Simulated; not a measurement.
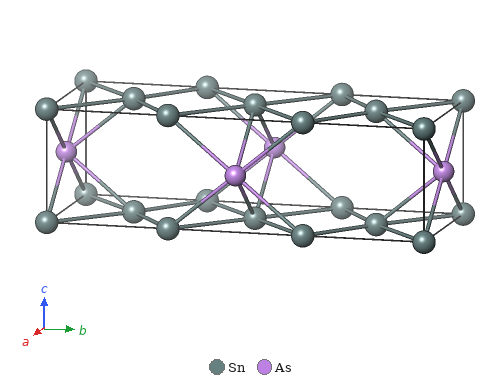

The structure above is drawn in ball-and-stick style and viewed slightly off an axis. Atoms at the boundary of the conventional unit cell (the box) are drawn once for each face, edge or corner they touch. Cell: a = 4.88 Å, b = 12.72 Å, c = 3.76 Å, α = 90.00°, β = 90.00°, γ = 90.00°.

Provenance: a random cell made by a generator, so it need not be a real form of the compound. Earlier steps of the study may have refined or changed the cell and positions. A calculation with the program used it as input.

### In words:

The stoichiometry is Sn3As. Its lattice is base-centred orthorhombic, its space group Cmmm (No. 65). The cell holds 8 atoms (6 Sn, 2 As), Z = 2. Numbers of contacts at bonding distance: Sn 6 to 8 (mean 6.7) and As 8.

The calculation: DFT PBE, scalar-relativistic, plane waves, PAW, with a basis cut at 420 eV, k-points about 0.14 Å⁻¹ apart, Gaussian smearing of 0.1 eV, no spin polarisation.

### Predict the gap.

A metal: bands cross the Fermi level.

### How charged are the atoms, by the Bader scheme?

Sn +0.16 to +0.34 e; As -0.66 e.

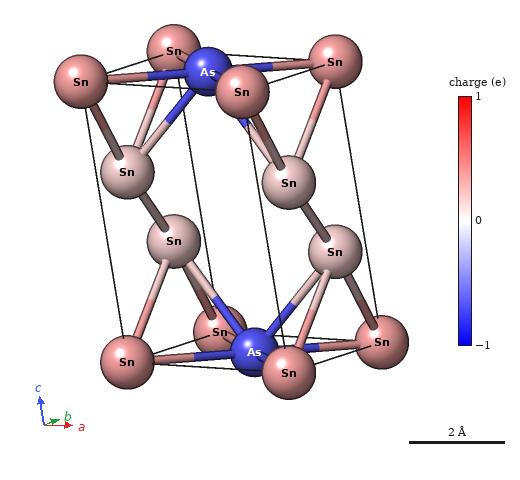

The atoms coloured by those charges. The run's cell of 4 atoms is drawn in a reduced setting, so axes and origin can differ from the first picture.

### Is this an equilibrium geometry for the method given?

Yes. All forces vanish to within 0.01 eV/Å. The pressure is 0.0 GPa, close to zero.

The PBE single point behind this (4 atoms in its input) took 4 min of wall time on one thread of Intel Xeon at 2.7 GHz, with a peak memory of 1.2 GiB. Command: `dft run input.yaml --threads 1 --pin off --max-ram 2560MiB --backend cpu --events-out ev --progress --plain --runs-dir out`. The host was shared with other jobs. The program was a development build.
